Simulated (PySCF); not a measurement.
NMR shielding calculation of C₁₁H₂₀

System: C₁₁H₂₀.
Method: GIAO HF/pcSseg-1 NMR shielding, non-relativistic, gas phase (PySCF 2.14.0).

The geometry comes from this level: PBE0-D3(BJ)/def2-SVP. Figures and captions count atoms from 1; the log counts them from 0 in places.

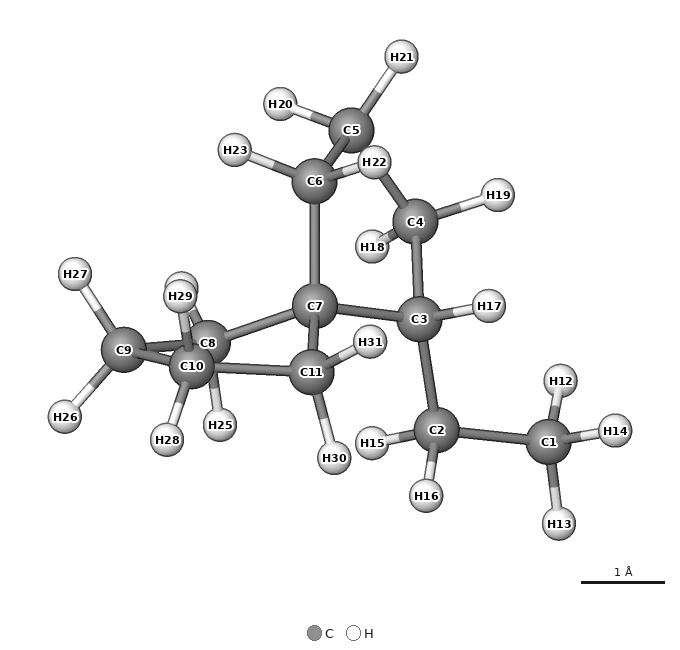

*The structure (ball-and-stick view, seen at a tilt; atoms are numbered from 1 in the order of the input).*

Bond lengths as drawn: C–C 1.52 to 1.55 Å and C–H 1.10 to 1.11 Å.

Results in brief

```csv
quantity,value
outcome,converged
total energy,−428.116289 hartree
HOMO,−11.46 eV
LUMO,4.17 eV
dipole moment,0.04 D
"isotropic shielding, C",146.2 to 175.8 ppm
"isotropic shielding, H",30.0 to 31.0 ppm
hardware,"2 CPU threads, shared host"
wall time,18 s (CPU time 39 s)
peak memory,2.1 GiB
```

The input
```
{"job": {"kind": "nmr", "xc": "HF", "basis": "pcSseg-1", "pop": false}, "charge": 0, "multiplicity": 1}
C      3.331974     0.248380     1.412351
C      1.844739    -0.049738     1.291018
C      1.300636     0.141288    -0.117753
C      1.852430    -0.850705    -1.153372
C      0.807492    -0.904998    -2.287057
C     -0.350358    -0.010429    -1.822604
C     -0.227738     0.046768    -0.290853
C     -0.889684    -1.181292     0.357279
C     -2.392079    -0.859015     0.366845
C     -2.488989     0.684457     0.316254
C     -1.039600     1.184022     0.331032
H      3.932347    -0.420373     0.775834
H      3.685398     0.123296     2.447362
H      3.557115     1.282953     1.106321
H      1.653381    -1.085994     1.619324
H      1.287148     0.598928     1.988799
H      1.576086     1.163366    -0.444217
H      1.965913    -1.841724    -0.682236
H      2.851589    -0.562650    -1.513268
H      0.465643    -1.938545    -2.450591
H      1.217359    -0.562993    -3.249115
H     -0.225929     1.010491    -2.221669
H     -1.333049    -0.368132    -2.166707
H     -0.655841    -2.125737    -0.158820
H     -0.525476    -1.284668     1.391753
H     -2.887606    -1.280373     1.254476
H     -2.895183    -1.306491    -0.504090
H     -3.078153     1.097542     1.148724
H     -2.992744     1.006667    -0.608224
H     -0.703683     1.341072     1.370271
H     -0.901591     2.139178    -0.200390
```

The first line tells a small driver script what to run in PySCF; the rest is the geometry in Å.

Launch command:
```bash
OMP_NUM_THREADS=2 python <driver script> task.json out
```

The program's output
```
final grid: 230728 points
cycle   1  E = -427.9983349168  dE =  2.744e+00  |g| = 5.477e-01  |ddm| = 4.756e+00
cycle   2  E = -428.1068053171  dE = -1.085e-01  |g| = 1.598e-01  |ddm| = 6.473e-01
cycle   3  E = -428.1148930441  dE = -8.088e-03  |g| = 7.022e-02  |ddm| = 2.696e-01
cycle   4  E = -428.1162623791  dE = -1.369e-03  |g| = 9.181e-03  |ddm| = 9.449e-02
cycle   5  E = -428.1162864215  dE = -2.404e-05  |g| = 2.579e-03  |ddm| = 1.299e-02
cycle   6  E = -428.1162887338  dE = -2.312e-06  |g| = 5.892e-04  |ddm| = 4.170e-03
cycle   7  E = -428.1162888699  dE = -1.361e-07  |g| = 1.167e-04  |ddm| = 1.014e-03
cycle   8  E = -428.1162888775  dE = -7.627e-09  |g| = 3.211e-05  |ddm| = 2.975e-04
cycle   9  E = -428.1162888779  dE = -3.504e-10  |g| = 6.963e-06  |ddm| = 5.588e-05
converged SCF energy = -428.1162888779

GIAO shielding tensors (ppm)
atom      isotropic    diamagn.    paramagn.     s11        s22        s33       span
  0 C      175.804     241.327     -65.524    164.099    172.786    190.526     26.427
  1 C      168.686     243.718     -75.033    160.209    168.114    177.734     17.525
  2 C      149.819     245.919     -96.100    130.014    145.992    173.450     43.436
  3 C      162.742     247.499     -84.757    138.568    166.920    182.739     44.171
  4 C      171.678     246.121     -74.443    149.366    180.165    185.502     36.136
  5 C      156.738     246.180     -89.442    134.862    153.871    181.481     46.619
  6 C      146.209     246.384    -100.175    130.195    138.783    169.648     39.453
  7 C      165.346     245.603     -80.257    148.110    167.606    180.322     32.211
  8 C      170.286     245.905     -75.620    144.704    179.799    186.354     41.650
  9 C      169.937     246.279     -76.342    146.125    179.799    183.886     37.761
 10 C      156.966     243.366     -86.400    128.623    160.878    181.396     52.772
 11 H       30.662      28.361       2.301     24.890     30.407     36.688     11.798
 12 H       30.521      26.726       3.795     25.206     27.290     39.066     13.859
 13 H       30.922      28.507       2.415     26.088     28.902     37.776     11.688
 14 H       31.030      32.606      -1.576     25.063     32.626     35.402     10.338
 15 H       30.574      32.730      -2.156     23.589     32.551     35.582     11.994
 16 H       30.979      35.653      -4.674     27.311     29.892     35.735      8.424
 17 H       30.864      32.640      -1.775     26.536     29.415     36.642     10.106
 18 H       30.015      32.013      -1.998     23.723     29.068     37.253     13.530
 19 H       30.339      30.981      -0.642     25.790     27.214     38.013     12.223
 20 H       30.249      30.143       0.106     24.604     27.197     38.946     14.341
 21 H       30.908      33.329      -2.420     25.374     29.696     37.655     12.281
 22 H       30.396      33.161      -2.765     24.581     30.386     36.221     11.640
 23 H       30.875      33.238      -2.364     25.448     30.418     36.759     11.311
 24 H       30.916      33.541      -2.624     24.026     31.785     36.939     12.913
 25 H       30.247      29.904       0.343     24.725     27.259     38.758     14.032
 26 H       30.299      31.051      -0.751     25.718     27.237     37.943     12.225
 27 H       30.267      29.759       0.509     24.886     27.033     38.882     13.996
 28 H       30.321      30.970      -0.649     26.120     26.985     37.858     11.738
 29 H       30.469      32.769      -2.300     24.417     30.810     36.180     11.763
 30 H       30.894      32.644      -1.750     26.207     28.704     37.772     11.565
```

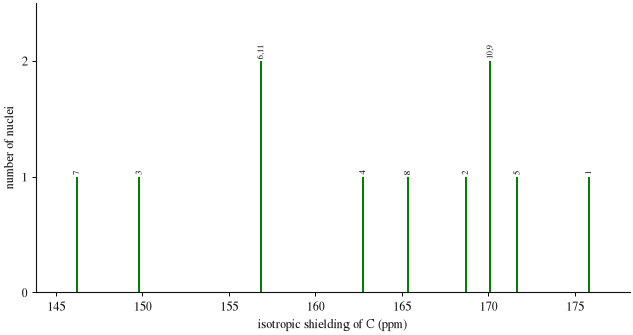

*Isotropic shieldings of the carbon nuclei in this fixed geometry, labelled by atom number; shielding grows to the right, so chemical shift grows to the left.*

The least shielded is C7 (146.2 ppm), the most shielded C1 (175.8 ppm).

Hardware: 2 threads of Intel Xeon 6975P-C. The machine was shared with other jobs.
